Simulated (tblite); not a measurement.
## Run report: C₂H₁₀O₂Si₃, geometry relaxation (part 2 of 2)

The same run, continued: C₂H₁₀O₂Si₃; GFN2-xTB geometry optimisation, gas phase (tblite 0.8.0). 

Geometry of the input (Å):
```
Si 3.3823  -0.8118  0.3274
O  2.1744  -0.0959  1.2178
Si 0.8970  0.9149  1.0335
Si -0.6328  0.1413  -0.4926
C  -2.3507  0.8011  -0.2867
C  -2.7549  -0.6950  -0.3204
O  -1.4370  -1.2408  -0.0117
H  4.2316  0.2493  -0.2701
H  4.2025  -1.6906  1.1935
H  2.7527  -1.6065  -0.7547
H  1.3913  2.2428  0.5871
H  0.2372  1.1203  2.3542
H  -0.1837  0.0060  -1.8842
H  -2.5567  1.3032  0.6514
H  -2.7468  1.4057  -1.1192
H  -3.1233  -1.0599  -1.2745
H  -3.4899  -0.9721  0.4443
```

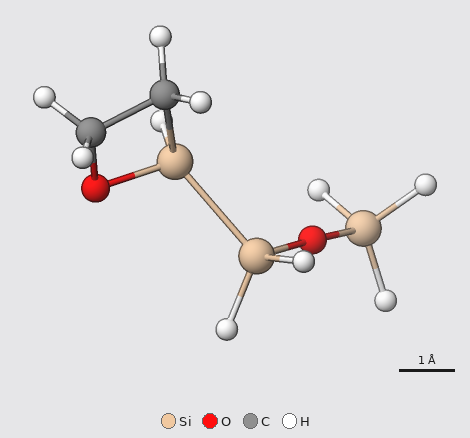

Figure 1. The geometry at step 174 of the log (ball-and-stick view, seen at a tilt).

## Trajectory as extended XYZ, continued
```
17
Properties=species:S:1:pos:R:3:forces:R:3 step=74 energy=-621.17777
Si    3.4392   -0.7589    0.2368    0.0110   0.0000   0.0020
O     2.3220    0.3422    0.6460    0.0060   0.0000  -0.0040
Si    0.8514    0.8560    1.1008    0.0010  -0.0230  -0.0030
Si   -0.6043    0.1506   -0.5161    0.0040  -0.0190  -0.0110
C    -2.3948    0.8295   -0.5085   -0.0320  -0.0020   0.0000
C    -2.7648   -0.6159   -0.1957   -0.0010  -0.0190   0.0110
O    -1.4714   -1.2066   -0.0907    0.0150   0.0020   0.0100
H     4.5124    0.0383   -0.3486    0.0050  -0.0050   0.0030
H     3.8438   -1.4498    1.4597    0.0120   0.0100  -0.0060
H     2.8442   -1.6899   -0.7219   -0.0070   0.0180   0.0040
H     1.0137    2.3132    1.1714    0.0050  -0.0030  -0.0100
H     0.6444    0.3616    2.4692   -0.0010  -0.0090   0.0150
H    -0.1457    0.0034   -1.9143    0.0060   0.0030   0.0110
H    -2.6639    1.5142    0.2892   -0.0010   0.0150   0.0180
H    -2.8184    1.1957   -1.4359   -0.0040   0.0050  -0.0340
H    -3.3195   -1.1128   -0.9932   -0.0010   0.0130  -0.0140
H    -3.2954   -0.7587    0.7468   -0.0170   0.0120   0.0070
17
Properties=species:S:1:pos:R:3:forces:R:3 step=99 energy=-621.18292
Si    3.4908   -0.7114    0.2191   -0.0150   0.0130  -0.0110
O     2.3432    0.3529    0.6419   -0.0350  -0.0120   0.0030
Si    0.8569    0.7867    1.1325   -0.0230  -0.0080  -0.0170
Si   -0.6232    0.0881   -0.4693   -0.0020   0.0040   0.0150
C    -2.3874    0.8444   -0.5461    0.0160  -0.0040  -0.0010
C    -2.8261   -0.5742   -0.1978    0.0150  -0.0030   0.0040
O    -1.5627   -1.1988    0.0157    0.0130  -0.0120  -0.0070
H     4.5256    0.1173   -0.3856    0.0310   0.0220  -0.0060
H     3.9465   -1.4056    1.4203    0.0060   0.0240   0.0330
H     2.8995   -1.6541   -0.7256   -0.0210  -0.0310  -0.0480
H     0.9537    2.2492    1.2238    0.0230  -0.0040   0.0150
H     0.7128    0.2496    2.4929   -0.0200   0.0020  -0.0010
H    -0.1525   -0.1495   -1.8539   -0.0080   0.0050   0.0360
H    -2.6546    1.5609    0.2255    0.0320   0.0010  -0.0090
H    -2.7660    1.2036   -1.4970    0.0040  -0.0250   0.0040
H    -3.3408   -1.0853   -1.0132   -0.0120   0.0160   0.0040
H    -3.4226   -0.6619    0.7119   -0.0050   0.0110  -0.0120
17
Properties=species:S:1:pos:R:3:forces:R:3 step=124 energy=-621.19903
Si    3.6087   -0.5276    0.0963   -0.0570   0.0650   0.0340
O     2.2575    0.2224    0.5840   -0.0030  -0.0250   0.0010
Si    0.8213    0.5237    1.2764    0.0190  -0.0370   0.0360
Si   -0.7013   -0.1452   -0.2859   -0.0410  -0.0020  -0.0140
C    -2.2831    0.8601   -0.7132    0.0080  -0.0430   0.0450
C    -3.0000   -0.3809   -0.1902    0.0440  -0.0020   0.0380
O    -1.9011   -1.1204    0.3395    0.0070   0.0740  -0.0680
H     4.3997    0.5274   -0.5341    0.0000  -0.0380   0.0300
H     4.2317   -1.0904    1.2921    0.0490   0.0020  -0.0250
H     3.2254   -1.5746   -0.8501   -0.0150   0.0060   0.0040
H     0.8844    1.9642    1.5561   -0.0240   0.0120   0.0050
H     0.8086   -0.1775    2.5701    0.0140   0.0190  -0.0350
H    -0.1677   -0.7416   -1.5327   -0.0590  -0.0010  -0.0060
H    -2.4851    1.7289   -0.0922    0.0460   0.0140  -0.0380
H    -2.5088    1.1065   -1.7453    0.0070  -0.0230   0.0170
H    -3.4709   -0.9674   -0.9807   -0.0370   0.0070   0.0180
H    -3.7262   -0.1957    0.6050    0.0430  -0.0280  -0.0400
17
Properties=species:S:1:pos:R:3:forces:R:3 step=149 energy=-621.21869
Si    3.6345   -0.3173    0.0490    0.0110   0.0060   0.0090
O     2.2059    0.1826    0.6207    0.0010  -0.0050   0.0020
Si    0.7621    0.2332    1.3584   -0.0070  -0.0020  -0.0040
Si   -0.7431   -0.3645   -0.2538    0.0120   0.0070   0.0240
C    -2.1331    0.8074   -0.8727    0.0420   0.0260   0.0040
C    -3.0471   -0.1625   -0.1304    0.0060   0.0130  -0.0280
O    -2.0906   -1.0350    0.4621   -0.0150   0.0080  -0.0080
H     4.2080    0.8528   -0.6110   -0.0180  -0.0140   0.0130
H     4.4342   -0.7659    1.1868    0.0100   0.0090  -0.0030
H     3.3744   -1.4155   -0.8813   -0.0080   0.0080  -0.0030
H     0.6746    1.6071    1.8773    0.0100   0.0190  -0.0130
H     0.8513   -0.6509    2.5300   -0.0010  -0.0090  -0.0180
H    -0.3042   -1.1912   -1.3987   -0.0070  -0.0310  -0.0120
H    -2.1548    1.8132   -0.4651   -0.0290   0.0110   0.0480
H    -2.3316    0.8673   -1.9372   -0.0020  -0.0290  -0.0200
H    -3.6933   -0.7391   -0.7948   -0.0140   0.0000   0.0190
H    -3.6541    0.2905    0.6558    0.0090  -0.0160  -0.0110
17
Properties=species:S:1:pos:R:3:forces:R:3 step=174 energy=-621.22161
Si    3.6451   -0.2778    0.0311   -0.0010   0.0030  -0.0010
O     2.1942    0.0132    0.6816    0.0050  -0.0040  -0.0010
Si    0.7444    0.1668    1.3880    0.0030  -0.0030   0.0030
Si   -0.7662   -0.4312   -0.2186   -0.0020   0.0030   0.0040
C    -2.0842    0.7948   -0.8893    0.0000  -0.0010   0.0010
C    -3.0585   -0.1114   -0.1428   -0.0050   0.0050  -0.0020
O    -2.1573   -1.0105    0.4945   -0.0020   0.0060  -0.0030
H     4.0562    0.9706   -0.6066   -0.0030  -0.0030  -0.0010
H     4.5457   -0.6610    1.1159   -0.0050   0.0010   0.0040
H     3.4588   -1.3610   -0.9331    0.0010   0.0030   0.0020
H     0.6999    1.5646    1.8500   -0.0030  -0.0020  -0.0030
H     0.7913   -0.6805    2.5880    0.0030   0.0020  -0.0060
H    -0.3645   -1.3274   -1.3255   -0.0020   0.0000   0.0000
H    -2.0691    1.8071   -0.4960    0.0000  -0.0020  -0.0010
H    -2.2625    0.8398   -1.9585    0.0010  -0.0030   0.0010
H    -3.7215   -0.6756   -0.8012    0.0060   0.0010  -0.0030
H    -3.6587    0.3913    0.6175    0.0040  -0.0040   0.0050
17
Properties=species:S:1:pos:R:3:forces:R:3 step=199 energy=-621.22192
Si    3.6405   -0.2342    0.0187    0.0030  -0.0070   0.0050
O     2.1801   -0.1391    0.7043   -0.0010  -0.0020  -0.0030
Si    0.7387    0.0920    1.4061   -0.0010  -0.0010  -0.0010
Si   -0.7872   -0.4830   -0.1943   -0.0020   0.0000   0.0020
C    -2.0456    0.7799   -0.9096    0.0010  -0.0010   0.0020
C    -3.0637   -0.0589   -0.1432    0.0020  -0.0020  -0.0010
O    -2.2074   -0.9805    0.5234    0.0010   0.0020   0.0010
H     3.9047    1.0626   -0.6002    0.0010   0.0020  -0.0030
H     4.5969   -0.5350    1.0813    0.0010   0.0020   0.0010
H     3.5479   -1.3101   -0.9662    0.0020   0.0020   0.0010
H     0.7309    1.4980    1.8463   -0.0050   0.0010  -0.0010
H     0.7683   -0.7350    2.6198    0.0020  -0.0010  -0.0030
H    -0.4168   -1.4257   -1.2733   -0.0040   0.0010   0.0030
H    -1.9879    1.8024   -0.5483   -0.0010   0.0030   0.0000
H    -2.2144    0.7981   -1.9812   -0.0050   0.0020   0.0010
H    -3.7491   -0.6103   -0.7891    0.0010  -0.0020  -0.0040
H    -3.6429    0.4908    0.6007    0.0040   0.0010   0.0000
17
Properties=species:S:1:pos:R:3:forces:R:3 step=224 energy=-621.22274
Si    3.6587   -0.1832    0.0178   -0.0050  -0.0040  -0.0010
O     2.1496   -0.1710    0.5983    0.0060  -0.0020  -0.0020
Si    0.7498    0.0158    1.3924   -0.0070  -0.0010   0.0010
Si   -0.8250   -0.5187   -0.1719   -0.0050   0.0200  -0.0050
C    -2.0346    0.7713   -0.9238    0.0030  -0.0020  -0.0010
C    -3.0830   -0.0109   -0.1384   -0.0030  -0.0030  -0.0010
O    -2.2587   -0.9279    0.5731   -0.0060  -0.0010   0.0070
H     3.8705    1.1092   -0.6302    0.0030   0.0010   0.0040
H     4.5712   -0.3822    1.1412    0.0060   0.0030   0.0020
H     3.6921   -1.2942   -0.9302    0.0030   0.0000   0.0050
H     0.7468    1.3971    1.9047    0.0000   0.0020  -0.0050
H     0.8398   -0.8643    2.5654    0.0010   0.0000  -0.0030
H    -0.5111   -1.5109   -1.2235    0.0030  -0.0090  -0.0100
H    -1.9398    1.7992   -0.5854   -0.0010  -0.0050   0.0040
H    -2.2022    0.7728   -1.9958   -0.0030  -0.0030   0.0020
H    -3.7717   -0.5705   -0.7739   -0.0050   0.0070   0.0000
H    -3.6593    0.5803    0.5754    0.0090  -0.0040   0.0020
17
Properties=species:S:1:pos:R:3:forces:R:3 step=249 energy=-621.22565
Si    3.7185   -0.1793    0.0740   -0.0050   0.0080  -0.0060
O     2.1484   -0.2302    0.4645   -0.0120  -0.0050  -0.0040
Si    0.7672   -0.0194    1.2874   -0.0100   0.0050  -0.0080
Si   -0.8511   -0.5172   -0.2462   -0.0020   0.0190   0.0030
C    -2.0946    0.7868   -0.9175    0.0170  -0.0030   0.0050
C    -3.1032    0.0004   -0.0859   -0.0040   0.0010  -0.0030
O    -2.2489   -0.9366    0.5604   -0.0020  -0.0050  -0.0050
H     3.9298    1.0864   -0.6242    0.0050   0.0020  -0.0010
H     4.5082   -0.2516    1.3004    0.0100   0.0000   0.0080
H     3.9201   -1.3403   -0.7872   -0.0020  -0.0060   0.0010
H     0.7929    1.3577    1.8143   -0.0040  -0.0140  -0.0060
H     0.8529   -0.9089    2.4542    0.0060   0.0080   0.0020
H    -0.5849   -1.4912   -1.3281   -0.0020   0.0010   0.0010
H    -1.9758    1.8106   -0.5742   -0.0040  -0.0050   0.0020
H    -2.3213    0.8003   -1.9788    0.0100  -0.0050   0.0120
H    -3.8350   -0.5395   -0.6888   -0.0070  -0.0070  -0.0090
H    -3.6303    0.5839    0.6707    0.0080   0.0070   0.0070
17
Properties=species:S:1:pos:R:3:forces:R:3 step=274 energy=-621.22636
Si    3.7293   -0.2070    0.0906    0.0010   0.0010  -0.0030
O     2.1468   -0.2197    0.4341   -0.0010   0.0000   0.0010
Si    0.7696    0.0160    1.2572   -0.0010   0.0020   0.0000
Si   -0.8477   -0.5000   -0.2697    0.0010   0.0020   0.0000
C    -2.1179    0.8003   -0.8912    0.0000   0.0010   0.0010
C    -3.1077   -0.0308   -0.0808    0.0000   0.0000   0.0000
O    -2.2334   -0.9765    0.5255    0.0000  -0.0010  -0.0010
H     3.9903    1.0457   -0.6142   -0.0020  -0.0020   0.0010
H     4.4847   -0.2823    1.3390    0.0010   0.0000   0.0010
H     3.9270   -1.3840   -0.7497    0.0000  -0.0010   0.0000
H     0.7991    1.4064    1.7463    0.0000  -0.0020   0.0000
H     0.8566   -0.8367    2.4509    0.0000   0.0000   0.0000
H    -0.5652   -1.4341   -1.3814    0.0000  -0.0020   0.0000
H    -2.0172    1.8146   -0.5161   -0.0010   0.0010   0.0000
H    -2.3493    0.8423   -1.9504    0.0010   0.0000   0.0010
H    -3.8370   -0.5607   -0.6961    0.0010   0.0000   0.0010
H    -3.6350    0.5185    0.7010    0.0000   0.0000  -0.0010
```

Run time: the GFN2-xTB geometry optimisation behind this (17 atoms in its input) took 2.3 s (wall time) on one thread of AMD EPYC 7R13. The host was shared, so the time is rough.
